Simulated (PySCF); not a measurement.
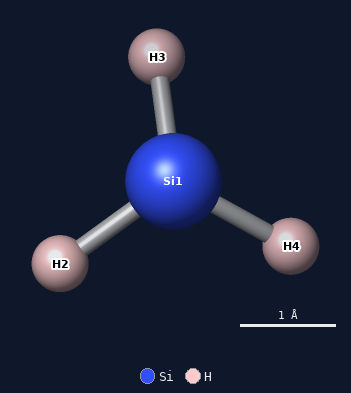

Figure 1. The input geometry (ball-and-stick view, seen at an oblique angle; atoms are numbered from 1 in the order of the input). Bond lengths as drawn: H–Si 1.49 Å.

# SiH$_{3}$: single-point calculation

System: SiH$_{3}$, multiplicity 2, SMILES [SiH3].
Method: UKS B2PLYP/def2-TZVPP (PySCF 2.14.0).

The geometry comes from this level: PBE0-D4/def2-TZVPP.

**Input file**
```python
import json, numpy as np
from pyscf import gto, scf, dft, mp, cc, lib
mol = gto.M(atom="""
Si    -0.001187     0.000210     0.131003
H     -0.564787     1.296353    -0.327000
H      1.409863    -0.157030    -0.306730
H     -0.836096    -1.140530    -0.326201
""", basis='def2-TZVPP', charge=0, spin=1, verbose=3, max_memory=4000)
def mean_field(mol):
    mf = dft.UKS(mol, xc='0.53*HF + 0.47*B88, 0.73*LYP')
    mf.grids.level = 3
    mf.conv_tol = 1e-9; mf.chkfile = None; mf.max_cycle = 100
    return mf
last = {}
def solved(mol):
    mf = mean_field(mol); mf.kernel(last.get('dm'))
    if not mf.converged: mf = mf.newton().run(mf.mo_coeff, mf.mo_occ).undo_soscf()
    for _ in range(2 if mol.verbose or not last else 0):   # follow an internal instability downhill
        mo, _, stable, _ = mf.stability(return_status=True)
        if stable: break
        mf.kernel(mf.make_rdm1(mo, mf.mo_occ))
        if not mf.converged: mf = mf.newton().run(mf.mo_coeff, mf.mo_occ).undo_soscf()
    assert mf.converged
    last['dm'] = mf.make_rdm1()
    return mf
out = {}
def energy(mol, gradient=False):
    mf = out['mf'] = solved(mol)
    ks = mf.to_hf(); ks.converged = True   # keeps the Kohn-Sham orbitals and their energies
    e = mf.e_tot + 0.27 * mp.MP2(ks, frozen=5).kernel()[0]
    out.update(e=e, ref=mf.e_tot)
    if not gradient: return e
    return e, mf.nuc_grad_method().kernel()
print('Total energy: %.8f Eh' % energy(mol))
mf = out.pop('mf')
out['s2'] = mf.spin_square()[0]
out['x'] = mol.atom_coords(unit='angstrom').tolist()
json.dump(out, open('result.json', 'w'))
```

Run on 2 threads of Intel Xeon @ 2.50GHz (Skylake/Cascade Lake), 189 GiB of memory available, shared host.

Command:
```bash
OMP_NUM_THREADS=2 python input.py
```

**Output**
```
WARN: HOMO -0.1522990772068 >= LUMO -0.152299077206802
converged SCF energy = -291.070527541753  <S^2> = 0.75285778  2S+1 = 2.0028557
<class 'pyscf.dft.uks.UKS'> wavefunction is stable in the internal stability analysis
E(UMP2) = -291.215273041005  E_corr = -0.144745499251676
E(SCS-UMP2) = -291.228081500055  E_corr = -0.157553958302039
Total energy: -291.10960883 Eh
```

**Results in brief**

- outcome: converged
- total energy: −7921.4960 eV
- mean-field energy: −7920.4325 eV
- ⟨S²⟩: 0.753
- SCF solution under orbital rotations: stable
- wall time: 43 s (CPU time 61 s)
- peak memory: 1.4 GiB
